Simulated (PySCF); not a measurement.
Input file:

```
{"job": {"kind": "nmr", "xc": "PBE0", "basis": "pcSseg-1"}, "charge": 0, "multiplicity": 1}
C      3.243785    -0.245334     0.762446
S      2.206911     1.025230     1.561724
Si     0.405369     0.913890     0.419465
S     -0.109213    -1.163526     0.180607
C     -1.454167    -0.977429    -1.046047
C     -2.568465    -0.262489    -0.378076
N     -2.685420     0.976832    -0.540747
H      3.490311     0.068724    -0.246635
H      4.146408    -0.326018     1.357964
H      2.712079    -1.191222     0.754038
H      0.609361     1.435297    -0.924520
H     -0.571756     1.613863     1.225246
H     -1.072917    -0.411814    -1.893530
H     -1.726694    -1.989195    -1.338850
H     -3.193006    -0.882495     0.277145
H     -3.440184     1.424630    -0.027351
```

Run with:

```sh
OMP_NUM_THREADS=1 python probes_run.py task.json out
```

Geometry: GFN2-xTB.

Theory: PySCF 2.14.0, PBE0/pcSseg-1, SCF density, gas phase, non-relativistic.

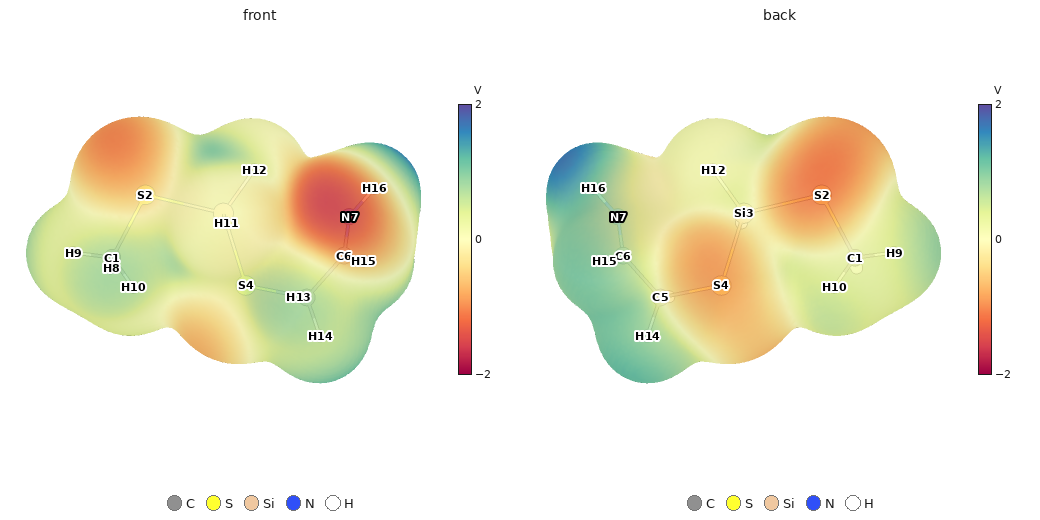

C3H9NS2Si. The molecular electrostatic potential painted on the density surface at 0.002 e/bohr³, seen from the front and from behind; red is negative and blue positive.

**Where is the surface potential most negative and most positive?**

The most negative region (about −1.5 V, or −35 kcal/mol for a unit charge) lies over N7, the most positive (about +1.6 V, or +37 kcal/mol for a unit charge) over H16. N7 is a likely acceptor of a hydrogen bond.

Timing: the PBE0/pcSseg-1 NMR shielding run behind this (16 atoms in its input) took 65 s of wall time on one thread of Arm Neoverse N1, with a peak memory of 0.83 GiB. The host was shared, so the time is rough.
